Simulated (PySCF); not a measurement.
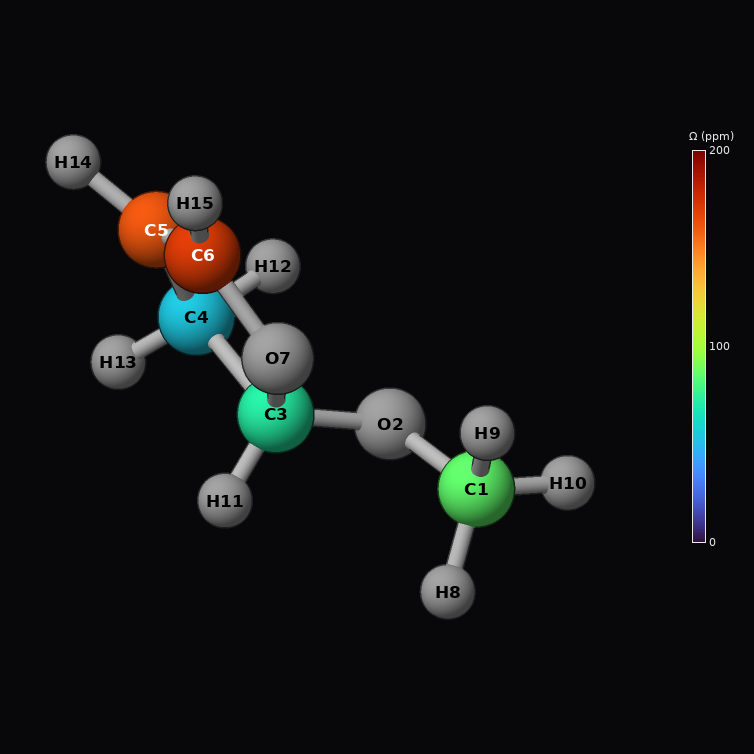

The C atoms are coloured by the span of their shielding tensor. Geometry: a distorted geometry made from a computed GFN2-xTB structure, not a minimum. Method: GIAO PBE0/pcSseg-1 NMR shielding, non-relativistic, gas phase (PySCF 2.14.0). Principal shieldings σ11 ≤ σ22 ≤ σ33, span Ω = σ33 − σ11, skew κ = 3(σiso − σ22)/Ω.

Give the shielding tensors of the C atoms.

```tsv
atom	σ11	σ22	σ33	σiso	Ω	κ
C1	89.2	93.2	174.8	119.1	85.6	0.91
C3	31.5	76.0	103.9	70.5	72.4	−0.23
C4	98.2	132.2	152.4	127.6	54.2	−0.25
C5	−24.5	101.7	136.4	71.2	160.9	−0.57
C6	−72.3	70.7	98.0	32.1	170.3	−0.68
```

Shieldings and span in ppm.

Time and hardware: the PBE0/pcSseg-1 NMR shielding run behind this (15 atoms in its input) took 55 s of wall time on one thread of Intel Xeon at 2.5 GHz, with a peak memory of 0.73 GiB. The host was shared with other jobs.
